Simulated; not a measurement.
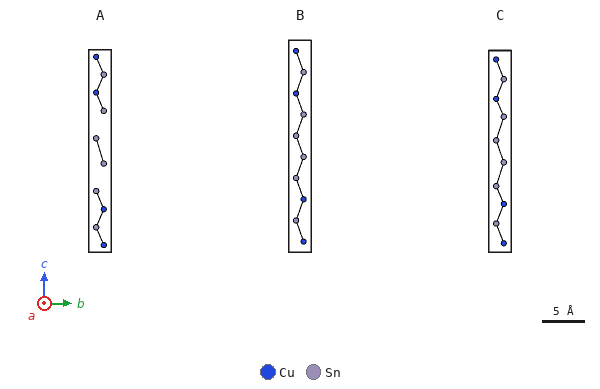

3 geometries from one relaxation of a crystal of Cu$_{2}$Sn$_{3}$ (a generated structure, set up in P-3m1) (coarse preliminary run), in shuffled order. Style: ball-and-stick. Shown: the cell of the calculation, along the a axis.

Method: DFT PBE, scalar-relativistic, plane waves, PAW. (plane-wave cutoff 420 eV; k-point mesh 6 × 6 × 1; occupations gaussian; smearing width 0.1 eV; no spin polarisation; cell and atoms relaxed; force threshold 0.04 eV/Å; at most 70 steps)

Question: Put them in the order of the run, from the start to the converged end.

Answer: B, C, A. They are steps 0, 3, 9, at +287 meV per atom, +92.6 meV per atom relative to the last. The largest moves relative to the cell, 1.17 Å, are those of Sn atoms. By element the largest moves are Sn 1.17 Å, Cu 0.92 Å. The volume changes by −2.2 %, with a = b 3.149 → 3.185 Å (+1.1 %), c 25.559 → 24.436 Å (−4.4 %). Near-neighbour distances that change, for instance: Sn–Sn 3.137 → 3.785 Å, Cu–Cu 3.137 → 2.522 Å, Sn–Sn 3.137 → 3.566 Å, Cu–Sn 3.137 → 2.828 Å. The space group stays P-3m1 (No. 164). After 8 accepted moves (9 points after the start) the energy has fallen by 287 meV per atom. Largest force component: 2.1 eV/Å at the start, 0.026 eV/Å at the end. The pressure goes from 0.85 to 0.11 GPa. The SCF was repeated once at an unchanged geometry on a basis and grid sized afresh for the cell, which shifted the energy by 0.2 meV per atom at most. The run took 2.8 min on 1 thread of AMD EPYC (Zen 3), on a shared host, peak memory 0.59 GiB.
